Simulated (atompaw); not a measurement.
Dysprosium, PAW, made with atompaw 4.2.0.5 (LDA (PW92), scalar-relativistic). Core [Xe], reference 4f10 5d0 6s2 6p0. Waves: 6s (bound): rc 3.00 bohr; 6s channel at 1.15 Ry: rc 3.00 bohr; 6p (bound, empty): rc 3.00 bohr; 6p channel at 0.45 Ry: rc 3.00 bohr; 5d (bound, empty): rc 3.00 bohr; 5d channel at 4.35 Ry: rc 3.00 bohr; 4f (bound): rc 1.40 bohr; 4f channel at 1.8 Ry: rc 1.40 bohr. Local part: troulliermartins scheme with l = 4 at 0.5 Ry, radius 2.35 bohr. Core correction: smooth core density matched at 2.55 bohr. Augmentation charge: sinc compensation charge, radius 3.00 bohr; PAW radius 3.00 bohr; waves and projectors: custom rrkj gramschmidtortho.

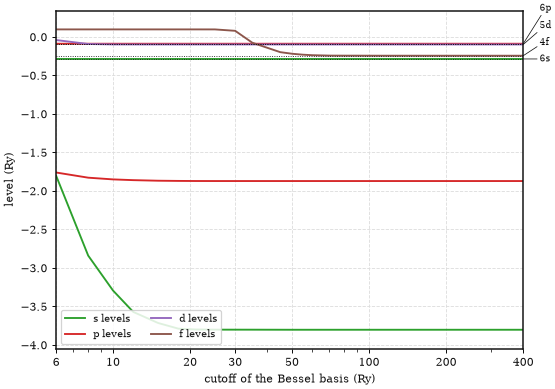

The pseudo-atom Hamiltonian at the reference potential is diagonalised in spherical Bessel functions (20 bohr box) up to the cutoff. Curves: the lowest levels of each channel that holds a bound state. Dotted lines: the all-electron valence levels.

### Is there a ghost state?

Ghost states below the valence levels: s at -51.7 eV, p at -25.5 eV. A ghost is a curve that settles on no dotted line: a bound state with no counterpart among the valence levels. The s ghost lies close to the 5s core level of the all-electron atom (-3.61 Ry), so the potential binds a state that should have stayed in the core. The p ghost lies close to the 5p core level of the all-electron atom (-1.87 Ry), so the potential binds a state that should have stayed in the core. In Ry: s -3.80, p -1.87.

### Read the all-electron valence levels.

6s: -0.29 Ry; 6p: -0.09 Ry; 5d: -0.10 Ry; 4f: -0.24 Ry.

### Does the ghost need a high cutoff to show?

The lowest s curve lies clearly below the lowest valence level of its channel already at the lowest cutoff, 6 Ry, and ends at -3.80 Ry.

Time and hardware: the atompaw run behind this took 61 s (wall time) on one thread (processor not recorded).
